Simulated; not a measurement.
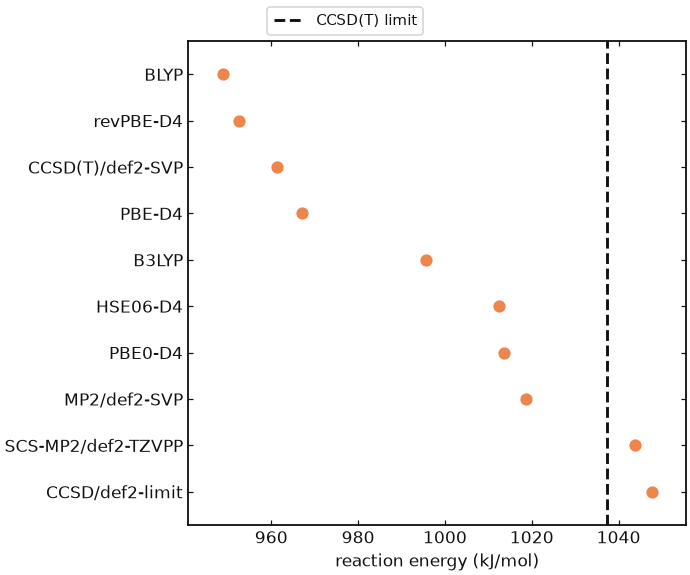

Electronic reaction energy of SiHClF₂ (F[SiH](F)Cl) → F₂ (FF) + SiHCl ([SiH]Cl) [singlet] (SMILES in brackets) at several levels (functionals in def2-TZVPP unless a basis is named), isolated molecules at PBE0-D4 triple-zeta geometries, minima by their frequencies, no zero-point or thermal terms. The line is frozen-core CCSD(T) at the basis limit (MP2 extrapolated from triple and quadruple zeta, plus CCSD(T) less MP2 in a smaller set). No dispersion term is added to BLYP and B3LYP. The distance of CCSD(T)/def2-SVP, MP2/def2-SVP and SCS-MP2/def2-TZVPP to the limit includes basis error. The limit lies 19.7 kJ/mol from CCSD(T)/def2-TZVPP, so the line itself is uncertain by a part of that.

**What do zero-point energy and temperature add?**

Zero-point change −17.2 kJ/mol; at 298.15 K and 1 bar the CCSD(T) limit plus thermal terms gives an enthalpy of reaction of 1025.0 and a free energy of 979.1 kJ/mol (harmonic PBE0-D4 modes, ideal gas).

**What range do the values span, the line included?**

From 948.8 kJ/mol (BLYP) to 1047.7 kJ/mol (CCSD/def2-limit).
